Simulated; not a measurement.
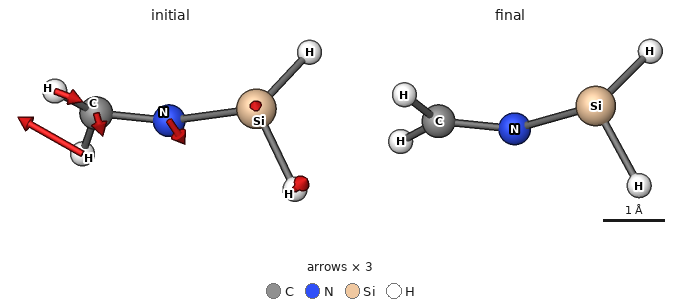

The structure of CH₄NSi (multiplicity 2) before (left) and after (right) a relaxation, at one scale. The red arrows give the displacements, 3 times their true length.

The picture is a ball-and-stick view, seen at a tilt.

Level of theory: UKS PBE-D4/def2-SVP. Set-up: force threshold 0.03 eV/Å; at most 250 steps.

Describe what moved and what it gained.

Over 6 accepted moves (7 points after the start) the energy falls by 0.847 eV. The largest force component goes from 4.5 to 0.0061 eV/Å. The line search rejected the trial step at point 6 of the run, counted from 0. The atom that moves furthest after the best rigid fit is an H atom (0.43 Å). By element the largest moves are H 0.43 Å, N 0.18 Å, C 0.14 Å, Si 0.07 Å. Among the contacts that change: C–H 1.060 → 1.116 Å, C–N 1.213 → 1.267 Å, H–Si 1.481 → 1.513 Å, N–Si 1.735 → 1.767 Å. Bond angles that change, for instance: N–C–H 98.9° → 120.1°, H–C–H 127.2° → 115.3°, C–N–Si 145.1° → 135.4°. The run took 13 s on 2 threads of Arm Neoverse V1 (shared host).
